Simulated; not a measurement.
# PPdN3: a trial structure relaxed, part 2 of 3

Aim: relax PPdN3 from this start, cubic perovskite type (Pm-3m, No. 221), and see where it ends.

DFT PBE, scalar-relativistic, plane waves, PAW. The steps go on from the part before.

## Step 3: A loose first relaxation

The input, input.yaml:

```yaml
crystal:
  lattice:
    - [3.6813810775, 0.0, 0.0]
    - [0.0, 3.6813810775, 0.0]
    - [0.0, 0.0, 3.6813810775]
  atoms:
    - { symbol: P, position: [0.0, 0.0, 0.0] }
    - { symbol: Pd, position: [0.5, 0.5, 0.5] }
    - { symbol: "N", position: [0.0, 0.5, 0.5] }
    - { symbol: "N", position: [0.5, 0.0, 0.5] }
    - { symbol: "N", position: [0.5, 0.5, 0.0] }
basis:
  ecutwfc: 420
kpoints:
  mp_grid: { grid: [6, 6, 6] }
hamiltonian:
  xc: pbe
scf:
  occupations: { method: gaussian, width: 0.1 }
  lower_state_search: "off"
output:
  forces: true
  stress: true
  eigenvalues: true
relax:
  adjacent_minimum: "off"
  f_tol: 0.04
  max_steps: 70
  cell: { stress_tol: 0.4 }
```

Run with:

```
> dft run input.yaml --threads 1 --pin off --max-ram 2560MiB --backend cpu --events-out ev --progress --plain --runs-dir out
```

Standard output:

```text
Warning: RAYON_NUM_THREADS=1 ignored (pool sized by the plan → 1); use --threads N
Engine: dft, aarch64-unknown-linux-gnu
Pseudopotentials: kind: paw
Pseudopotential: P, paw, valence charge 5, recommended cutoff 420 eV (normal), P.paw
Pseudopotential: Pd, paw, valence charge 18, recommended cutoff 420 eV (normal), Pd.paw
Pseudopotential: N, paw, valence charge 5, recommended cutoff 420 eV (normal), N.paw
Functional definition: PBE
  parameter kappa = 0.804
  parameter beta = 0.06672455060314922
  exchange = pbe_x(kappa = kappa, mu = beta*pi^2/3)
  correlation = pbe_c(beta = beta)
Crystal: 5 atoms, lattice volume = 49.892 Å³
Basis set: ecut = 420 eV, 949 PW (Γ), exchange–correlation on 50×50×50 points (8 copies of the dense FFT grid, shifted against one another)
Bands: 24, of which v1, the nominal top of the filled ones, is band 19 counted from 1 (18 counted from 0)
Symmetry: 48 space group operations
Space group: Pm-3m (ITA 221), of the structure as read, at distance tolerance 3.7e-5 Å
k-points: 20 of 216
Non-local potential: P, projectors of the file, l = 0: 2, l = 1: 2, l = 2: 2
Non-local potential: Pd, projectors of the file, l = 0: 2, l = 1: 2, l = 2: 2, l = 3: 1
Non-local potential: N, projectors of the file, l = 0: 2, l = 1: 2, l = 2: 1
PAW form: soft (Blöchl's): semilocal exchange-correlation on the pseudo side does not see the compensation charge
PAW one-centre angular grid: P, 110 points (default); XC on 64 Gauss nodes
PAW one-centre angular grid: Pd, 590 points (default); XC on 64 Gauss nodes
PAW one-centre angular grid: N, 110 points (default); XC on 64 Gauss nodes
Initial density: superposition of atomic densities (neutral atoms: chi_scale 0, normalization atom), corrected by the library's trained network
Initial wavefunctions: pseudopotential atomic-orbital guess
Functional: x = pbe(κ = 0.804, μ = 0.2195149727645171), c = pbe(β = 0.06672455060314922)
SCF iter   1: F=—  HF=-8867.933566 eV  |F-HF|=—  |Δ(HF+E_count)|=         —  Δρ=8.66e-3  dr2=2.41e-2  ethr=1.77e-3  ⟨swp⟩=5.7  Hψ=2266  notcnv=0
preconditioner: auto → Kerker (q_TF=auto, 2.607 Å⁻¹)  [metal: Δε(μ)=0.076 eV  Ē_g=8.996 eV  σ=0.100 eV  W_gap=0.38  n_scr=18 (ndim 8)  ℏωp=28.8 eV  f_vac=0.000  D(μ)=2.58/eV (n_scr^D=26)]
SCF iter   2: F=—  HF=-8867.931036 eV  |F-HF|=—  |Δ(HF+E_count)|=   2.53e-3  Δρ=4.03e-3  dr2=5.39e-3  ethr=6.34e-5  ⟨swp⟩=1.0  Hψ=640  notcnv=0
SCF iter   3: F=—  HF=-8867.930540 eV  |F-HF|=—  |Δ(HF+E_count)|=   4.96e-4  Δρ=9.34e-4  dr2=4.77e-4  ethr=1.42e-5  ⟨swp⟩=1.2  Hψ=505  notcnv=0
SCF iter   4: F=—  HF=-8867.930551 eV  |F-HF|=—  |Δ(HF+E_count)|=   1.07e-5  Δρ=2.36e-4  dr2=2.25e-5  ethr=1.26e-6  ⟨swp⟩=2.4  Hψ=683  notcnv=0
SCF iter   5: F=—  HF=-8867.930278 eV  |F-HF|=—  |Δ(HF+E_count)|=   2.73e-4  Δρ=4.25e-5  dr2=6.09e-7  ethr=5.92e-8  ⟨swp⟩=2.0  Hψ=702  notcnv=0
SCF iter   6: F=-8867.930278 eV  HF=-8867.930278 eV  |F-HF|=1.26e-8  |Δ(HF+E_count)|=   4.84e-7  Δρ=8.27e-6  dr2=2.83e-8  ethr=2.63e-10  ⟨swp⟩=6.2  Hψ=2056  notcnv=0
SCF 1 converged in 6 iterations: F = -8867.930278 eV  dr2 = 2.83e-8
relax step   1: F+E_penalty+E_count = -8867.93027850 eV  Δ(F+E_penalty+E_count) = +0.000e0 eV  max|allowed force component| = 9.869e-29 eV/Å  Δτ_max = 0.0000 Å  P = +40.009 GPa  Ω = 49.892 Å³  (6 SCF iters, dr2 threshold 1.00e-7 eV, accepted)
Crystal: 5 atoms, lattice volume = 55.977 Å³
Basis set: ecut = 420 eV, 1045 PW (Γ), exchange–correlation on 50×50×50 points (8 copies of the dense FFT grid, shifted against one another)
Initial density: handed on by an earlier stage of this run
Initial wavefunctions: those handed on with the density
SCF iter   1: F=—  HF=-8869.030857 eV  |F-HF|=—  |Δ(HF+E_count)|=         —  Δρ=5.05e-2  dr2=1.75e0  ethr=3.10e-3  ⟨swp⟩=7.7  Hψ=2261  notcnv=0
preconditioner: auto → Kerker (q_TF=auto, 2.558 Å⁻¹)  [metal: Δε(μ)=0.008 eV  Ē_g=8.259 eV  σ=0.100 eV  W_gap=0.05  n_scr=18 (ndim 8)  ℏωp=27.2 eV  f_vac=0.000  D(μ)=6.94/eV (n_scr^D=92)]
SCF iter   2: F=—  HF=-8868.820833 eV  |F-HF|=—  |Δ(HF+E_count)|=   2.10e-1  Δρ=2.19e-2  dr2=3.23e-1  ethr=3.10e-3  ⟨swp⟩=1.8  Hψ=680  notcnv=0  defer=4
SCF iter   3: F=—  HF=-8868.769452 eV  |F-HF|=—  |Δ(HF+E_count)|=   5.14e-2  Δρ=4.17e-3  dr2=9.87e-3  ethr=8.51e-4  ⟨swp⟩=2.1  Hψ=782  notcnv=0  defer=4
SCF iter   4: F=—  HF=-8868.768157 eV  |F-HF|=—  |Δ(HF+E_count)|=   1.30e-3  Δρ=8.79e-4  dr2=3.62e-4  ethr=2.60e-5  ⟨swp⟩=1.6  Hψ=585  notcnv=0  defer=3
SCF iter   5: F=—  HF=-8868.768045 eV  |F-HF|=—  |Δ(HF+E_count)|=   1.12e-4  Δρ=1.46e-4  dr2=1.15e-5  ethr=9.52e-7  ⟨swp⟩=2.5  Hψ=843  notcnv=0  defer=3
SCF iter   6: F=—  HF=-8868.768046 eV  |F-HF|=—  |Δ(HF+E_count)|=   1.33e-6  Δρ=3.17e-5  dr2=6.43e-7  ethr=3.03e-8  ⟨swp⟩=2.2  Hψ=777  notcnv=0  defer=3
SCF iter   7: F=-8868.768046 eV  HF=-8868.768046 eV  |F-HF|=1.93e-8  |Δ(HF+E_count)|=   2.00e-7  Δρ=7.56e-6  dr2=2.93e-8  ethr=1.32e-9  ⟨swp⟩=6.3  Hψ=1929  notcnv=0
SCF 2 converged in 7 iterations: F = -8868.768046 eV  dr2 = 2.93e-8
relax step   2: F+E_penalty+E_count = -8868.76804612 eV  Δ(F+E_penalty+E_count) = -8.378e-1 eV  max|allowed force component| = 6.342e-29 eV/Å  Δτ_max = 0.0000 Å  P = +8.338 GPa  Ω = 55.977 Å³  energy of the carried Pulay correction = -2.139e-2 eV  (7 SCF iters, dr2 threshold 5.00e-7 eV, accepted)
Crystal: 5 atoms, lattice volume = 57.832 Å³
Basis set: ecut = 420 eV, 1141 PW (Γ), exchange–correlation on 50×50×50 points (8 copies of the dense FFT grid, shifted against one another)
iter 1 solved again at ethr=4.68e-4 eV; its pass at ethr=3.10e-3 eV (dr2=1.78e-1 eV) is discarded
SCF iter   1: F=—  HF=-8868.845181 eV  |F-HF|=—  |Δ(HF+E_count)|=         —  Δρ=1.59e-2  dr2=1.85e-1  ethr=4.68e-4  ⟨swp⟩=1.3  Hψ=2719  notcnv=0
preconditioner: auto → Kerker (q_TF=auto, 2.544 Å⁻¹)  [metal: Δε(μ)=0.019 eV  Ē_g=7.968 eV  σ=0.100 eV  W_gap=0.11  n_scr=18 (ndim 8)  ℏωp=26.7 eV  f_vac=0.000  D(μ)=7.47/eV (n_scr^D=92)]
SCF iter   2: F=—  HF=-8868.825820 eV  |F-HF|=—  |Δ(HF+E_count)|=   1.94e-2  Δρ=6.63e-3  dr2=3.35e-2  ethr=4.68e-4  ⟨swp⟩=1.6  Hψ=535  notcnv=0
SCF iter   3: F=—  HF=-8868.820680 eV  |F-HF|=—  |Δ(HF+E_count)|=   5.14e-3  Δρ=1.53e-3  dr2=1.70e-3  ethr=8.81e-5  ⟨swp⟩=1.4  Hψ=502  notcnv=0
SCF iter   4: F=—  HF=-8868.820458 eV  |F-HF|=—  |Δ(HF+E_count)|=   2.22e-4  Δρ=2.96e-4  dr2=3.14e-5  ethr=4.48e-6  ⟨swp⟩=2.2  Hψ=660  notcnv=0
SCF iter   5: F=—  HF=-8868.820389 eV  |F-HF|=—  |Δ(HF+E_count)|=   6.96e-5  Δρ=5.37e-5  dr2=2.08e-6  ethr=8.26e-8  ⟨swp⟩=2.5  Hψ=878  notcnv=0
SCF iter   6: F=-8868.820389 eV  HF=-8868.820389 eV  |F-HF|=2.86e-8  |Δ(HF+E_count)|=   1.00e-7  Δρ=1.51e-5  dr2=1.36e-7  ethr=1.32e-9  ⟨swp⟩=6.1  Hψ=2080  notcnv=0
SCF 3 converged in 6 iterations: F = -8868.820389 eV  dr2 = 1.36e-7
relax step   3: F+E_penalty+E_count = -8868.82038873 eV  Δ(F+E_penalty+E_count) = -5.234e-2 eV  max|allowed force component| = 9.172e-29 eV/Å  Δτ_max = 0.0000 Å  P = +1.954 GPa  Ω = 57.832 Å³  energy of the carried Pulay correction = -2.743e-2 eV  (6 SCF iters, dr2 threshold 5.00e-7 eV, accepted)
Crystal: 5 atoms, lattice volume = 58.485 Å³
Basis set: ecut = 420 eV, 1189 PW (Γ), exchange–correlation on 50×50×50 points (8 copies of the dense FFT grid, shifted against one another)
iter 1 solved again at ethr=6.15e-5 eV; its pass at ethr=3.10e-3 eV (dr2=2.34e-2 eV) is discarded
SCF iter   1: F=—  HF=-8868.825427 eV  |F-HF|=—  |Δ(HF+E_count)|=         —  Δρ=5.62e-3  dr2=2.37e-2  ethr=6.15e-5  ⟨swp⟩=1.0  Hψ=2329  notcnv=0
preconditioner: auto → Kerker (q_TF=auto, 2.539 Å⁻¹)  [metal: Δε(μ)=0.031 eV  Ē_g=7.880 eV  σ=0.100 eV  W_gap=0.17  n_scr=18 (ndim 8)  ℏωp=26.6 eV  f_vac=0.000  D(μ)=7.07/eV (n_scr^D=92)]
SCF iter   2: F=—  HF=-8868.822966 eV  |F-HF|=—  |Δ(HF+E_count)|=   2.46e-3  Δρ=2.34e-3  dr2=4.34e-3  ethr=6.15e-5  ⟨swp⟩=1.0  Hψ=480  notcnv=0
SCF iter   3: F=—  HF=-8868.822314 eV  |F-HF|=—  |Δ(HF+E_count)|=   6.52e-4  Δρ=5.01e-4  dr2=1.79e-4  ethr=1.14e-5  ⟨swp⟩=1.1  Hψ=488  notcnv=0
SCF iter   4: F=—  HF=-8868.822227 eV  |F-HF|=—  |Δ(HF+E_count)|=   8.71e-5  Δρ=1.03e-4  dr2=3.85e-6  ethr=4.72e-7  ⟨swp⟩=2.8  Hψ=782  notcnv=0
iter 5 did not close the SCF: its close was put off for the readings that it lacked (scf_convergence_deferred on its scf_iter line)
SCF iter   5: F=-8868.822227 eV  HF=-8868.822227 eV  |F-HF|=2.59e-8  |Δ(HF+E_count)|=   2.05e-8  Δρ=1.90e-5  dr2=1.95e-7  ethr=1.01e-8  ⟨swp⟩=2.5  Hψ=801  notcnv=0
SCF iter   6: F=-8868.822227 eV  HF=-8868.822227 eV  |F-HF|=8.63e-9  |Δ(HF+E_count)|=   1.43e-8  Δρ=6.15e-6  dr2=2.44e-8  ethr=5.13e-10  ⟨swp⟩=4.0  Hψ=2090  notcnv=0
SCF 4 converged in 6 iterations: F = -8868.822227 eV  dr2 = 2.44e-8
relax step   4: F+E_penalty+E_count = -8868.82222663 eV  Δ(F+E_penalty+E_count) = -1.838e-3 eV  max|allowed force component| = 8.651e-30 eV/Å  Δτ_max = 0.0000 Å  P = -0.011 GPa  Ω = 58.485 Å³  energy of the carried Pulay correction = -2.950e-2 eV  (6 SCF iters, dr2 threshold 5.00e-7 eV, accepted)
Basis set: ecut = 420 eV, 1189 PW (Γ), exchange–correlation on 54×54×54 points (8 copies of the dense FFT grid, shifted against one another)
Initial wavefunctions: pseudopotential atomic-orbital guess (no wavefunctions were taken with the density)
iter 1 solved again at ethr=7.78e-7 eV; its pass at ethr=3.10e-3 eV (dr2=2.96e-4 eV) is discarded
SCF iter   1: F=—  HF=-8868.885559 eV  |F-HF|=—  |Δ(HF+E_count)|=         —  Δρ=1.43e-3  dr2=3.44e-4  ethr=7.78e-7  ⟨swp⟩=3.0  Hψ=3487  notcnv=0
preconditioner: auto → Kerker (q_TF=auto, 2.539 Å⁻¹)  [metal: Δε(μ)=0.017 eV  Ē_g=7.859 eV  σ=0.100 eV  W_gap=0.09  n_scr=18 (ndim 8)  ℏωp=26.6 eV  f_vac=0.000  D(μ)=6.47/eV (n_scr^D=80)]
SCF iter   2: F=—  HF=-8868.885901 eV  |F-HF|=—  |Δ(HF+E_count)|=   3.42e-4  Δρ=7.14e-4  dr2=7.16e-5  ethr=7.78e-7  ⟨swp⟩=2.2  Hψ=772  notcnv=0
SCF iter   3: F=—  HF=-8868.886330 eV  |F-HF|=—  |Δ(HF+E_count)|=   4.29e-4  Δρ=7.74e-5  dr2=8.71e-7  ethr=1.88e-7  ⟨swp⟩=2.0  Hψ=775  notcnv=0
SCF iter   4: F=—  HF=-8868.886326 eV  |F-HF|=—  |Δ(HF+E_count)|=   3.71e-6  Δρ=1.35e-5  dr2=9.02e-8  ethr=2.29e-9  ⟨swp⟩=2.1  Hψ=781  notcnv=0
SCF iter   5: F=—  HF=-8868.886326 eV  |F-HF|=—  |Δ(HF+E_count)|=  3.64e-12  Δρ=3.96e-6  dr2=1.81e-8  ethr=2.37e-10  ⟨swp⟩=2.8  Hψ=879  notcnv=0
SCF iter   6: F=-8868.886326 eV  HF=-8868.886326 eV  |F-HF|=8.55e-11  |Δ(HF+E_count)|=  5.18e-10  Δρ=1.00e-6  dr2=3.92e-10  ethr=8.42e-12  ⟨swp⟩=4.7  Hψ=2021  notcnv=0
SCF 5 converged in 6 iterations: F = -8868.886326 eV  dr2 = 3.92e-10
relax step   5: F+E_penalty+E_count = -8868.88632647 eV  Δ(F+E_penalty+E_count) = -6.410e-2 eV  max|allowed force component| = 7.310e-30 eV/Å  Δτ_max = 0.0000 Å  P = +1.445 GPa  Ω = 58.485 Å³  stress off target by 1.45e0 GPa  SCF on the basis re-selected at this cell (its energy is not comparable with the rows above)  (6 SCF iters)
basis re-selected at this cell: Δ(F+E_penalty+E_count) = -6.410e-2 eV, ΔP = +1.456 GPa vs the last step (what re-selecting the basis moved, of the pressure what is left beyond the Pulay correction that the steps carried, after the strain that the cell walked since its last selection, with what the two solves' SCF thresholds leave and, on support functions, any second-order correction that the steps lacked; it is no measure of the basis error at this ecutwfc). The dense FFT grid was sized anew with the basis: this SCF ran on 27×27×27 points, the steps before it on 25×25×25, so part of this shift can come from that change (see relax.cell in the input reference). This SCF's stress stands 1.45e0 GPa from its target on what of the cell is left free (relax.cell.stress_tol is 4.00e-1 GPa) and its largest allowed force component is 7.31e-30 eV/Å (relax.f_tol is 4.00e-2 eV/Å): not within both, so this SCF does not close the relaxation
Crystal: 5 atoms, lattice volume = 58.987 Å³
iter 1 solved again at ethr=3.89e-5 eV; its pass at ethr=3.10e-3 eV (dr2=1.48e-2 eV) is discarded
SCF iter   1: F=—  HF=-8868.888766 eV  |F-HF|=—  |Δ(HF+E_count)|=         —  Δρ=4.43e-3  dr2=1.49e-2  ethr=3.89e-5  ⟨swp⟩=1.0  Hψ=2299  notcnv=0
preconditioner: auto → Kerker (q_TF=auto, 2.535 Å⁻¹)  [metal: Δε(μ)=0.029 eV  Ē_g=7.820 eV  σ=0.100 eV  W_gap=0.16  n_scr=18 (ndim 8)  ℏωp=26.5 eV  f_vac=0.000  D(μ)=7.28/eV (n_scr^D=92)]
SCF iter   2: F=—  HF=-8868.887254 eV  |F-HF|=—  |Δ(HF+E_count)|=   1.51e-3  Δρ=1.81e-3  dr2=2.66e-3  ethr=3.89e-5  ⟨swp⟩=1.0  Hψ=480  notcnv=0
SCF iter   3: F=—  HF=-8868.886864 eV  |F-HF|=—  |Δ(HF+E_count)|=   3.90e-4  Δρ=4.01e-4  dr2=1.14e-4  ethr=7.01e-6  ⟨swp⟩=1.4  Hψ=493  notcnv=0
SCF iter   4: F=—  HF=-8868.887152 eV  |F-HF|=—  |Δ(HF+E_count)|=   2.88e-4  Δρ=8.01e-5  dr2=2.41e-6  ethr=3.01e-7  ⟨swp⟩=2.4  Hψ=717  notcnv=0
iter 5 did not close the SCF: its close was put off for the readings that it lacked (scf_convergence_deferred on its scf_iter line)
SCF iter   5: F=-8868.887152 eV  HF=-8868.887152 eV  |F-HF|=8.57e-8  |Δ(HF+E_count)|=   5.17e-8  Δρ=1.60e-5  dr2=2.04e-7  ethr=6.33e-9  ⟨swp⟩=2.5  Hψ=844  notcnv=0
SCF iter   6: F=-8868.887152 eV  HF=-8868.887152 eV  |F-HF|=7.06e-9  |Δ(HF+E_count)|=   3.19e-9  Δρ=4.99e-6  dr2=1.73e-8  ethr=5.36e-10  ⟨swp⟩=4.5  Hψ=2125  notcnv=0
SCF 6 converged in 6 iterations: F = -8868.887152 eV  dr2 = 1.73e-8
relax step   6: F+E_penalty+E_count = -8868.88715227 eV  Δ(F+E_penalty+E_count) = -8.258e-4 eV  max|allowed force component| = 5.277e-30 eV/Å  Δτ_max = 0.0000 Å  P = +0.129 GPa  Ω = 58.987 Å³  energy of the carried Pulay correction = -1.623e-3 eV  (6 SCF iters, dr2 threshold 5.00e-7 eV, accepted)
iter 1 solved again at ethr=8.81e-8 eV; its pass at ethr=3.10e-3 eV (dr2=3.35e-5 eV) is discarded
SCF iter   1: F=—  HF=-8868.888543 eV  |F-HF|=—  |Δ(HF+E_count)|=         —  Δρ=9.72e-5  dr2=4.97e-7  ethr=8.81e-8  ⟨swp⟩=3.1  Hψ=3561  notcnv=0
preconditioner: auto → Kerker (q_TF=auto, 2.535 Å⁻¹)  [metal: Δε(μ)=0.016 eV  Ē_g=7.813 eV  σ=0.100 eV  W_gap=0.09  n_scr=18 (ndim 8)  ℏωp=26.5 eV  f_vac=0.000  D(μ)=6.84/eV (n_scr^D=92)]
SCF iter   2: F=—  HF=-8868.888863 eV  |F-HF|=—  |Δ(HF+E_count)|=   3.19e-4  Δρ=5.00e-5  dr2=1.58e-7  ethr=1.31e-9  ⟨swp⟩=2.0  Hψ=878  notcnv=0
SCF iter   3: F=—  HF=-8868.888869 eV  |F-HF|=—  |Δ(HF+E_count)|=   6.40e-6  Δρ=5.07e-6  dr2=5.88e-9  ethr=4.17e-10  ⟨swp⟩=2.0  Hψ=782  notcnv=0
iter 4 did not close the SCF: its close was put off for the readings that it lacked (scf_convergence_deferred on its scf_iter line)
SCF iter   4: F=-8868.888869 eV  HF=-8868.888869 eV  |F-HF|=2.65e-9  |Δ(HF+E_count)|=   1.51e-8  Δρ=2.09e-6  dr2=8.81e-10  ethr=1.55e-11  ⟨swp⟩=2.0  Hψ=588  notcnv=0
iter 5 did not close the SCF: its close was put off for the readings that it lacked (scf_convergence_deferred on its scf_iter line)
SCF iter   5: F=-8868.888869 eV  HF=-8868.888869 eV  |F-HF|=1.64e-11  |Δ(HF+E_count)|=   2.92e-9  Δρ=3.57e-7  dr2=8.70e-11  ethr=2.32e-12  ⟨swp⟩=2.8  Hψ=805  notcnv=0
SCF iter   6: F=-8868.888869 eV  HF=-8868.888869 eV  |F-HF|=3.64e-12  |Δ(HF+E_count)|=  2.73e-11  Δρ=1.02e-7  dr2=8.39e-12  ethr=1.00e-12  ⟨swp⟩=3.8  Hψ=1566  notcnv=0
SCF 7 converged in 6 iterations: F = -8868.888869 eV  dr2 = 8.39e-12
relax step   7: F+E_penalty+E_count = -8868.88886902 eV  Δ(F+E_penalty+E_count) = -1.717e-3 eV  max|allowed force component| = 2.866e-30 eV/Å  Δτ_max = 0.0000 Å  P = +0.136 GPa  Ω = 58.987 Å³  stress off target by 1.36e-1 GPa  SCF on the basis re-selected at this cell (its energy is not comparable with the rows above)  (6 SCF iters)
basis re-selected at this cell: Δ(F+E_penalty+E_count) = -1.717e-3 eV, ΔP = +0.007 GPa vs the last step (what re-selecting the basis moved, of the pressure what is left beyond the Pulay correction that the steps carried, after the strain that the cell walked since its last selection, with what the two solves' SCF thresholds leave and, on support functions, any second-order correction that the steps lacked; it is no measure of the basis error at this ecutwfc). This SCF's stress stands 1.36e-1 GPa from its target on what of the cell is left free (relax.cell.stress_tol is 4.00e-1 GPa) and its largest allowed force component is 2.87e-30 eV/Å (relax.f_tol is 4.00e-2 eV/Å): within both
SCF converged after 6 iterations
Free energy (F): -8868.888869 eV
Harris-Foulkes:  -8868.888869 eV  (|F-HF|=3.64e-12)
Internal energy: -8868.854681 eV  (E = F + TS)
E sigma→0 (E₀):  -8868.871775 eV
Entropy (-TS):   -0.034188 eV (-6.838 meV/atom)
Fermi energy:    10.042214 eV
--- Per-component energies (eV) ---
  E_band       = -292.647802
  E_kinetic    = 946.788339
  E_local      = -3639.753814  (includes V_loc(G=0)·N_el)
  E_nonlocal   = 387.030301
  E_hartree    = 1443.723965
  E_xc         = -401.418637
  E_vxc        = -489.863458  (∫ρ·V_xc dr)
  E_paw        = -4694.151022  (= ΣΔE_a)
  E_vpaw       = -384.297606  (= ΣTr[D̂ρ^β])
  E_aug_tail   = 0.000597  (compensation charges beyond the density's cutoff)
  E_ewald      = -2911.074410
  E_smearing   = -0.034188  (= −TS)
  E_closure    = 0.000000  (closes the sum)
  Σ components = -8868.888869   (vs F -8868.888869, Δ=0.00e0)
--- Forces (eV/Å), atoms counted from 1 ---
  atom   1  P      0.00000000     0.00000000    -0.00000000
  atom   2  Pd    -0.00000000    -0.00000000     0.00000000
  atom   3  N      0.00000000     0.00000000    -0.00000000
  atom   4  N     -0.00000000     0.00000000    -0.00000000
  atom   5  N     -0.00000000     0.00000000     0.00000000
  max |Σ_I F_I| component: 6.71e-30 eV/Å
--- Stress (GPa, compression-positive) ---
        0.136079      -0.000000       0.000000
       -0.000000       0.136079      -0.000000
        0.000000      -0.000000       0.136079
  P = ⅓ Tr σ = 0.1361 GPa (1.361 kbar)
--- Band table (eV; the first three rows and the last of 20) ---
  k-point 0: bands = ["-76.9258", "-42.6022", "-42.6022", "-42.6022", "-6.0583", "-3.9853", "-3.9853", "1.8032", "5.2949", "5.2949", "5.2949", "5.5592", "5.5592", "5.5592", "8.6513", "8.6513", "9.0363", "9.0363", "9.0363", "9.1601", "9.1601", "9.1601", "13.0469", "13.0469"]
  k-point 1: bands = ["-76.9258", "-42.6029", "-42.6021", "-42.6021", "-5.8743", "-3.9704", "-3.9284", "1.4851", "4.7223", "4.8481", "4.8481", "5.5664", "5.9641", "5.9641", "7.7384", "8.6418", "8.9681", "9.0661", "9.0661", "9.3391", "9.3391", "10.7940", "12.5318", "12.7824"]
  k-point 2: bands = ["-76.9258", "-42.6044", "-42.6019", "-42.6019", "-5.4310", "-3.9405", "-3.8651", "1.0785", "3.1584", "4.4136", "4.4136", "5.5807", "6.3629", "6.3629", "8.3887", "8.5190", "8.7235", "9.1686", "9.1686", "9.5345", "9.5345", "11.0242", "12.4071", "12.4071"]
  k-point 19: bands = ["-76.9257", "-42.6043", "-42.6043", "-42.6043", "-3.2456", "-3.2456", "-3.2456", "1.0822", "2.0398", "2.0398", "2.6932", "2.6932", "2.6932", "3.3440", "8.3093", "8.3093", "8.3093", "10.6460", "10.6460", "10.6460", "13.8135", "13.8135", "13.8135", "16.0250"]
--- Relaxed structure (5 steps of the walk, 5 accepted, 2 SCFs on fresh bases) ---
  F+E_penalty+E_count = -8868.88886902 eV   max|allowed force component| = 2.866e-30 eV/Å   (the final SCF, on the basis selected at the relaxed cell)
  cell:  # Å, volume = 58.9869 Å³
    - [3.8927081483302817, 1.4925957069001076e-33, 7.703719777548943e-34]
    - [1.2358050476484762e-33, 3.892708148330281, -1.925929944387236e-34]
    - [5.135813185032629e-34, -1.925929944387236e-34, 3.892708148330281]
  atoms:
    - { symbol: P, position: [-1.831039673288248e-35, -4.359618269735931e-37, 4.1416373562374366e-36] }
    - { symbol: Pd, position: [0.5, 0.5, 0.5] }
    - { symbol: N, position: [7.847312885514314e-36, 0.5, 0.5] }
    - { symbol: N, position: [0.5, -2.0708186781577774e-36, 0.5] }
    - { symbol: N, position: [0.5, 0.5, -7.629331972020993e-37] }
```

Run time: 13 s. Hardware: 1 thread of Arm Neoverse V2, shared host; peak memory 0.33 GiB.

Relaxation path:

| step | E - E(step 1) (eV/cell) | largest force component (eV/Å) | pressure (GPa) | volume (Å³) |
| --- | --- | --- | --- | --- |
| 1 | 0.0000 | 0.0000 | 40.01 | 49.89 |
| 2 | -0.8378 | 0.0000 | 8.34 | 55.98 |
| 3 | -0.8901 | 0.0000 | 1.95 | 57.83 |
| 4 | -0.8919 | 0.0000 | -0.01 | 58.48 |
| 5 | -0.9560 | 0.0000 | 1.45 | 58.48 |
| 6 | -0.9569 | 0.0000 | 0.13 | 58.99 |
| 7 | -0.9586 | 0.0000 | 0.14 | 58.99 |

Step 1 is the start. Steps 5, 7 each repeat the geometry before them on a plane-wave basis chosen anew, so the energy can jump there without any move.

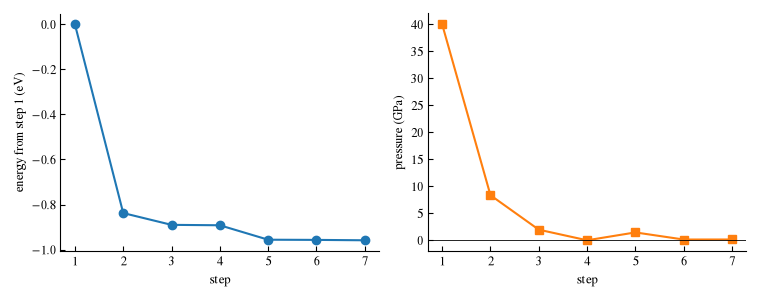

Energy and pressure along the relaxation.

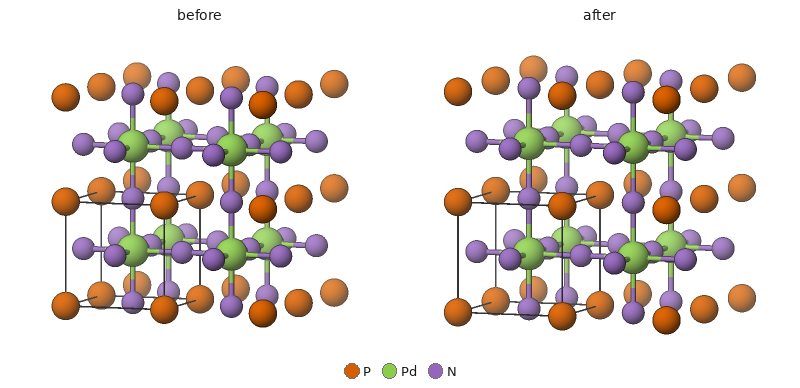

Before and after, at one scale.

|  | before | after | change |
| --- | --- | --- | --- |
| a (Å) | 3.681 | 3.893 | +5.7 % |
| b (Å) | 3.681 | 3.893 | +5.7 % |
| c (Å) | 3.681 | 3.893 | +5.7 % |
| volume (Å³/atom) | 9.98 | 11.80 | +18.2 % |
| shortest distance (Å) | 1.841 | 1.946 | +5.7 % |
| space group (0.01 Å) | Pm-3m | Pm-3m | same |

Forces and stress were held to the start's 48 operations: a distortion of lower symmetry was not tested.

(Part 2 of 3 ends here.)
